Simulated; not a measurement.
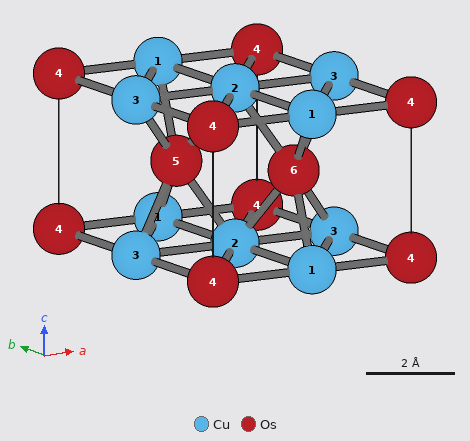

Fig. 1: The structure (ball-and-stick view of the cell of the calculation, seen at an oblique angle; atoms are numbered from 1 in the order of the input). Near neighbours in the crystal (not all of them lie inside the picture): Cu has 4 Cu at 2.37 Å and 6 Os at 2.35 to 2.37 Å; Os has 6 Cu at 2.35 to 2.37 Å.

# Run report: CuOs, single-point calculation

- system: CuOs (6 atoms in the cell)
- method: DFT PBE, scalar-relativistic, plane waves, PAW, no spin polarisation

The structure was built on a prototype by a generator; it need not be a known phase. It belongs to a series of runs on one base structure; here: CoSn type (P6/mmm, No. 191). Figures and captions count atoms from 1; the log counts them from 0 in places.

**Input**
```yaml
crystal:
  lattice:
    - [4.746137621, 0.0, 0.0]
    - [-2.3730688105, 4.1102757497, 0.0]
    - [0.0, 0.0, 3.8292701261]
  atoms:
    - { symbol: Cu, position: [0.5, 0.0, 0.0] }
    - { symbol: Cu, position: [0.5, 0.5, 0.0] }
    - { symbol: Cu, position: [0.0, 0.5, 0.0] }
    - { symbol: Os, position: [0.0, 0.0, 0.0] }
    - { symbol: Os, position: [0.3333333333, 0.6666666667, 0.5] }
    - { symbol: Os, position: [0.6666666667, 0.3333333333, 0.5] }
basis:
  ecutwfc: 420
kpoints:
  mp_grid: { grid: [6, 6, 6] }
hamiltonian:
  xc: pbe
scf:
  occupations: { method: gaussian, width: 0.1 }
  lower_state_search: "off"
output:
  forces: true
  stress: true
  eigenvalues: true
```

Command:
```bash
dft run input.yaml --threads 1 --pin off --max-ram 2560MiB --backend cpu --events-out ev --progress --plain --runs-dir out
```

**What the program printed**
```
Engine: dft, x86_64-unknown-linux-gnu
Pseudopotentials: kind: paw
Pseudopotential: Cu, paw, valence charge 19, recommended cutoff 420 eV (normal), Cu.paw
Pseudopotential: Os, paw, valence charge 16, recommended cutoff 420 eV (normal), Os.paw
Functional definition: PBE
  parameter kappa = 0.804
  parameter beta = 0.06672455060314922
  exchange = pbe_x(kappa = kappa, mu = beta*pi^2/3)
  correlation = pbe_c(beta = beta)
Crystal: 6 atoms, lattice volume = 74.701 Å³
Basis set: ecut = 420 eV, 1423 PW (Γ), exchange–correlation on 64×64×54 points (8 copies of the dense FFT grid, shifted against one another)
Bands: 63, of which v1, the nominal top of the filled ones, is band 53 counted from 1 (52 counted from 0)
Symmetry: 24 space group operations
Space group: P6/mmm (ITA 191), of the structure as read, at distance tolerance 4.2e-5 Å
k-points: 28 of 216
Non-local potential: Cu, projectors of the file, l = 0: 3, l = 1: 2, l = 2: 3, l = 3: 1
Non-local potential: Os, projectors of the file, l = 0: 3, l = 1: 2, l = 2: 2, l = 3: 1
PAW form: soft (Blöchl's): semilocal exchange-correlation on the pseudo side does not see the compensation charge
PAW one-centre angular grid: Cu, 590 points (default); XC on 64 Gauss nodes
PAW one-centre angular grid: Os, 590 points (default); XC on 64 Gauss nodes
Initial density: superposition of atomic densities (neutral atoms: chi_scale 0, normalization atom), corrected by the library's trained network
Initial wavefunctions: pseudopotential atomic-orbital guess
Functional: x = pbe(κ = 0.804, μ = 0.2195149727645171), c = pbe(β = 0.06672455060314922)
SCF iter   1: F=—  HF=-54019.649296 eV  |F-HF|=—  |Δ(HF+E_count)|=         —  Δρ=1.76e-2  dr2=1.87e-1  ethr=1.77e-3  ⟨swp⟩=5.8  Hψ=5956  notcnv=0  defer=9
preconditioner: auto → Kerker (q_TF=auto, 2.888 Å⁻¹)  [metal: Δε(μ)=0.010 eV  Ē_g=8.054 eV  σ=0.100 eV  W_gap=0.06  n_scr=26 (ndim 8)  ℏωp=32.4 eV  f_vac=0.000  D(μ)=6.24/eV (n_scr^D=70)]
SCF iter   2: F=—  HF=-54019.619948 eV  |F-HF|=—  |Δ(HF+E_count)|=   2.93e-2  Δρ=7.72e-3  dr2=4.53e-2  ethr=1.78e-4  ⟨swp⟩=2.1  Hψ=2368  notcnv=0  defer=22
SCF iter   3: F=—  HF=-54019.611717 eV  |F-HF|=—  |Δ(HF+E_count)|=   8.23e-3  Δρ=3.77e-3  dr2=1.06e-2  ethr=4.32e-5  ⟨swp⟩=2.4  Hψ=2500  notcnv=0  defer=22
SCF iter   4: F=—  HF=-54019.610244 eV  |F-HF|=—  |Δ(HF+E_count)|=   1.47e-3  Δρ=9.03e-4  dr2=7.11e-4  ethr=1.01e-5  ⟨swp⟩=2.0  Hψ=2258  notcnv=0  defer=22
SCF iter   5: F=—  HF=-54019.610192 eV  |F-HF|=—  |Δ(HF+E_count)|=   5.21e-5  Δρ=3.43e-4  dr2=1.31e-4  ethr=6.77e-7  ⟨swp⟩=1.7  Hψ=1922  notcnv=0  defer=22
SCF iter   6: F=—  HF=-54019.610165 eV  |F-HF|=—  |Δ(HF+E_count)|=   2.66e-5  Δρ=7.69e-5  dr2=9.96e-6  ethr=1.24e-7  ⟨swp⟩=2.2  Hψ=2275  notcnv=0  defer=22
SCF iter   7: F=—  HF=-54019.610162 eV  |F-HF|=—  |Δ(HF+E_count)|=   3.23e-6  Δρ=4.01e-5  dr2=1.53e-6  ethr=9.48e-9  ⟨swp⟩=2.0  Hψ=2440  notcnv=0  defer=22
SCF iter   8: F=—  HF=-54019.610162 eV  |F-HF|=—  |Δ(HF+E_count)|=   6.46e-9  Δρ=1.01e-5  dr2=1.35e-7  ethr=1.46e-9  ⟨swp⟩=2.0  Hψ=2507  notcnv=0  defer=22
SCF iter   9: F=-54019.610162 eV  HF=-54019.610162 eV  |F-HF|=2.34e-9  |Δ(HF+E_count)|=   1.89e-8  Δρ=3.39e-6  dr2=8.66e-9  ethr=9.52e-11  ⟨swp⟩=9.0  Hψ=6851  notcnv=0
SCF 1 converged in 9 iterations: F = -54019.610162 eV  dr2 = 8.66e-9
  greatest PAW one-centre occupation: 1.000 electrons in one spin orbital (limit 2), on the Cu atom at site 2 (counted from 0), in its partial waves of l = 0
SCF converged after 9 iterations
Free energy (F): -54019.610162 eV
Harris-Foulkes:  -54019.610162 eV  (|F-HF|=2.34e-9)
Internal energy: -54019.576733 eV  (E = F + TS)
E sigma→0 (E₀):  -54019.593447 eV
Entropy (-TS):   -0.033429 eV (-5.572 meV/atom)
Fermi energy:    22.670556 eV
--- Per-component energies (eV) ---
  E_band       = -1151.265753
  E_kinetic    = 2609.621078
  E_local      = -16540.803070  (includes V_loc(G=0)·N_el)
  E_nonlocal   = 1148.835099
  E_hartree    = 7393.884053
  E_xc         = -1079.039610
  E_vxc        = -1212.665547  (∫ρ·V_xc dr)
  E_paw        = -32003.519435  (= ΣΔE_a)
  E_vpaw       = -1944.026286  (= ΣTr[D̂ρ^β])
  E_aug_tail   = 0.000591  (compensation charges beyond the density's cutoff)
  E_ewald      = -15548.555439
  E_smearing   = -0.033429  (= −TS)
  E_closure    = -0.000000  (closes the sum)
  Σ components = -54019.610162   (vs F -54019.610162, Δ=0.00e0)
--- Forces (eV/Å), atoms counted from 1 ---
  atom   1  Cu     0.00000000     0.00000000     0.00000000
  atom   2  Cu     0.00000000    -0.00000000     0.00000000
  atom   3  Cu     0.00000000    -0.00000000     0.00000000
  atom   4  Os     0.00000000     0.00000000     0.00000000
  atom   5  Os     0.00000000    -0.00000000    -0.00000000
  atom   6  Os     0.00000000     0.00000000     0.00000000
  max |Σ_I F_I| component: 1.39e-17 eV/Å
--- Stress (GPa, compression-positive) ---
       42.508108       0.000000       0.000000
        0.000000      42.508108       0.000000
        0.000000       0.000000      74.801408
  P = ⅓ Tr σ = 53.2725 GPa (532.725 kbar)
--- Band table (eV; the first three rows and the last of 28) ---
  k-point 0: bands = ["-91.1383", "-91.1184", "-91.1184", "-63.7311", "-63.6890", "-63.0645", "-48.6082", "-48.5394", "-48.5394", "-48.5210", "-48.4987", "-48.4987", "-48.4493", "-48.4297", "-48.4297", "-23.3762", "-23.3762", "-23.2237", "-23.1624", "-23.0332", "-23.0332", "-22.6805", "-22.6805", "-22.3310", "11.8020", "15.2543", "16.0150", "16.0150", "16.5279", "16.5455", "16.5455", "17.4631", "17.4640", "17.4640", "17.5212", "18.5619", "18.5619", "18.8433", "18.8433", "18.9040", "18.9040", "19.2718", "19.2828", "19.2828", "19.8244", "20.3113", "21.2735", "21.2735", "22.0696", "22.3826", "22.3826", "22.6571", "22.6571", "23.6310", "23.8060", "23.8060", "25.8739", "25.8739", "27.0583", "27.8068", "28.6457", "28.6457", "33.7331"]
  k-point 1: bands = ["-91.1382", "-91.1184", "-91.1184", "-63.7313", "-63.6889", "-63.0645", "-48.6089", "-48.5394", "-48.5394", "-48.5198", "-48.4990", "-48.4990", "-48.4493", "-48.4296", "-48.4296", "-23.3742", "-23.3742", "-23.2320", "-23.1609", "-23.0330", "-23.0330", "-22.6812", "-22.6812", "-22.3337", "12.1843", "15.4613", "15.8308", "15.8308", "16.4657", "16.4911", "16.6093", "16.6093", "17.2688", "17.2688", "18.4398", "18.4398", "18.4640", "18.4640", "18.9492", "19.2613", "19.4438", "19.4438", "19.6584", "19.9136", "19.9136", "20.3114", "21.2401", "21.2401", "22.1257", "22.2286", "22.2286", "22.4159", "22.8428", "22.8428", "23.1494", "23.1494", "26.4286", "26.4286", "26.7308", "28.3550", "28.4236", "28.4236", "33.6442"]
  k-point 2: bands = ["-91.1382", "-91.1184", "-91.1184", "-63.7318", "-63.6885", "-63.0644", "-48.6104", "-48.5394", "-48.5394", "-48.5174", "-48.4994", "-48.4994", "-48.4493", "-48.4296", "-48.4296", "-23.3700", "-23.3700", "-23.2484", "-23.1578", "-23.0326", "-23.0326", "-22.6827", "-22.6827", "-22.3389", "13.1992", "15.4318", "15.4318", "15.8599", "15.8904", "16.3623", "16.6336", "16.6336", "17.1959", "17.1959", "18.5210", "18.5210", "18.5541", "18.5541", "18.9708", "19.2405", "19.7508", "19.7508", "20.3116", "20.3277", "20.3277", "20.6077", "20.7928", "21.2717", "21.2717", "21.4386", "21.4386", "22.5376", "22.9512", "22.9512", "23.4301", "23.4301", "25.5055", "26.9150", "26.9150", "27.8398", "27.8398", "28.6097", "31.2855"]
  k-point 27: bands = ["-91.1283", "-91.1283", "-91.1184", "-63.7102", "-63.7102", "-63.0650", "-48.5413", "-48.5413", "-48.5130", "-48.5079", "-48.5079", "-48.4996", "-48.4736", "-48.4736", "-48.4537", "-23.4062", "-23.2086", "-23.2086", "-23.2015", "-23.2015", "-22.9946", "-22.6911", "-22.6911", "-22.3399", "15.4188", "16.2913", "16.2913", "16.3282", "16.3282", "16.7875", "17.3246", "17.3532", "17.3532", "17.6485", "17.8534", "17.8534", "17.9501", "17.9501", "18.1646", "18.1646", "18.3665", "18.3665", "18.9665", "19.4094", "19.6649", "21.2080", "21.2080", "21.3559", "21.3559", "22.1676", "22.4868", "22.5003", "22.5003", "22.6815", "23.6406", "23.6406", "23.7415", "24.3478", "24.8215", "24.8215", "31.8270", "31.8270", "32.4648"]
```

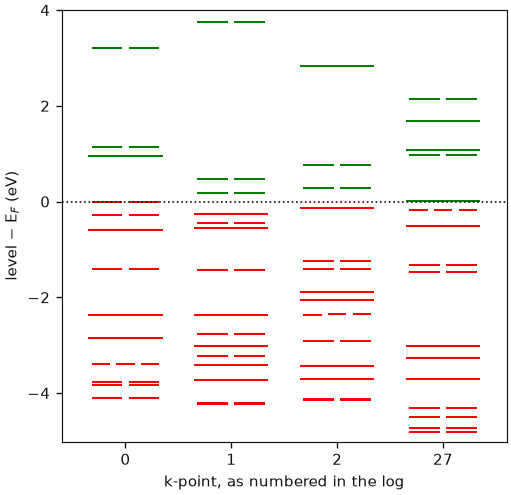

Fig. 2: Kohn–Sham levels near the Fermi level (dotted) at the few k-points that the log prints; levels within 0.02 eV of each other stand side by side. The system is metallic on the full mesh.

**Summary**

```json
{"quantity": "outcome", "value": "converged"}
{"quantity": "space group (tolerance 0.01 Å)", "value": "P6/mmm (191)"}
{"quantity": "electrons treated", "value": "105"}
{"quantity": "free energy", "value": "−54019.6102 eV"}
{"quantity": "Fermi energy", "value": "22.671 eV"}
{"quantity": "gap on the k-point mesh", "value": "none (metallic)"}
{"quantity": "pressure", "value": "53.27 GPa"}
{"quantity": "largest force (length of the vector)", "value": "under 0.001 eV/Å"}
{"quantity": "hardware", "value": "1 thread of Intel Xeon (Granite Rapids), 192 GiB of memory available, shared host"}
{"quantity": "wall time", "value": "3.8 s"}
{"quantity": "peak memory", "value": "0.43 GiB"}
```

**Notes**

Spin–orbit coupling is left out, which matters for Os.
